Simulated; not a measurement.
Run report: SnSiH$_{3}$F$_{3}$, single-point calculation

- system: SnSiH$_{3}$F$_{3}$, SMILES [F][Sn]([F])([F])[SiH3]
- method: BLYP/def2-SVP, RKS, core potentials def2-SVP

The geometry comes from this level: PBE0-D4/def2-TZVP.

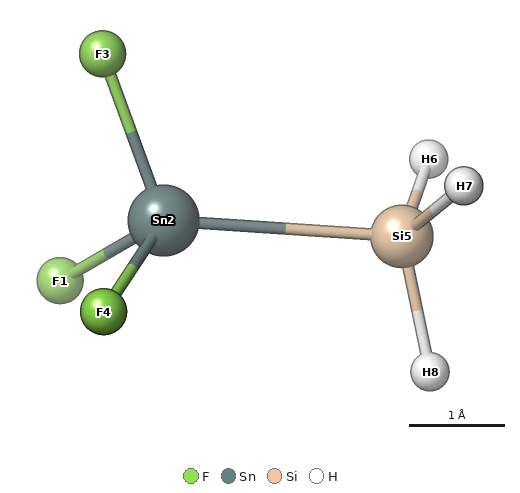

Fig. 1: The structure as given in the input (ball-and-stick view, seen at a tilt; atoms are numbered from 1 in the order of the input). Sticks mark near contacts. Bond lengths as drawn: F–Sn 1.90 Å, H–Si 1.48 Å and Si–Sn 2.56 Å.

### Input file
```yaml
basis:
  gaussian: {orbitals: def2-SVP}
crystal:
  periodic: [false, false, false]
  atoms:
    - {symbol: F, position_ang: [0.165300, -2.193800, 1.388300]}
    - {symbol: Sn, position_ang: [0.794500, -0.774800, 0.288000]}
    - {symbol: F, position_ang: [2.267700, -0.076200, 1.269200]}
    - {symbol: F, position_ang: [1.622500, -1.679600, -1.166800]}
    - {symbol: Si, position_ang: [-0.973200, 0.954100, -0.377000]}
    - {symbol: H, position_ang: [-1.479100, 1.542100, 0.882900]}
    - {symbol: H, position_ang: [-0.282200, 1.951000, -1.224200]}
    - {symbol: H, position_ang: [-2.023600, 0.220100, -1.116300]}
output: {orbitals: {seedname: orbitals}}
accuracy: high
hamiltonian: {xc: {name: BLYP}}
```

Hardware: 1 thread of Arm Neoverse V2, 24 GiB of memory available, shared host.

Run as:
```bash
dft run run.yaml --threads 1 --pin off --max-ram 2610MiB --events-out events.jsonl --progress --plain --runs-dir runs
```

### What the program printed
```
Functional definition: BLYP
  name "BLYP"
  parameter beta = 0.0042
  parameter a = 0.04918
  parameter b = 0.132
  parameter c = 0.2533
  parameter d = 0.349
  exchange = b88_x(beta = beta)
  correlation = lyp_c(a = a, b = b, c = c, d = d)
2198 factors; integrals over basis functions are off by at most 5.1e-9 eV
mean field evaluation 1: about -21891.8089 eV, gradient 6.6e1 eV
mean field evaluation 2: about -21837.8529 eV, gradient 1.9e2 eV
mean field evaluation 4: about -21899.0691 eV, gradient 7.2e0 eV
mean field evaluation 8: about -21899.2441 eV, gradient 1.1e-1 eV
mean field evaluation 16: about -21899.2442 eV, gradient 3.0e-5 eV
mean field -21899.24415876 eV, -804.7823789937 hartree, gradient 5.0e-8 eV, S^2 0.000000; 0 other end points of the search recorded, 0 dependent functions left out
reference -21899.24422188 eV, -804.7823813133 hartree; 33, 33 occupied and 68, 68 virtual orbitals, 2198 factors
Total energy: -21899.24422188 eV, -804.7823813133 hartree
```

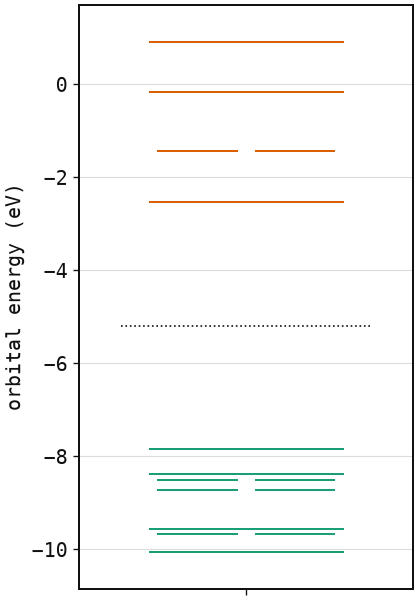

Fig. 2: Orbital energies near the frontier; the dotted line parts filled from empty levels, and levels within 0.02 eV of each other stand side by side. Highest filled −7.85 eV, lowest empty −2.53 eV, 5.32 eV apart.

### Results in brief

```json
{"quantity": "outcome", "value": "converged"}
{"quantity": "total energy", "value": "−804.782381 hartree"}
{"quantity": "basis functions", "value": "101"}
{"quantity": "SCF solution under orbital rotations", "value": "stable"}
{"quantity": "HOMO", "value": "−7.85 eV"}
{"quantity": "LUMO", "value": "−2.53 eV"}
{"quantity": "wall time", "value": "9 s"}
{"quantity": "peak memory", "value": "0.27 GiB"}
```
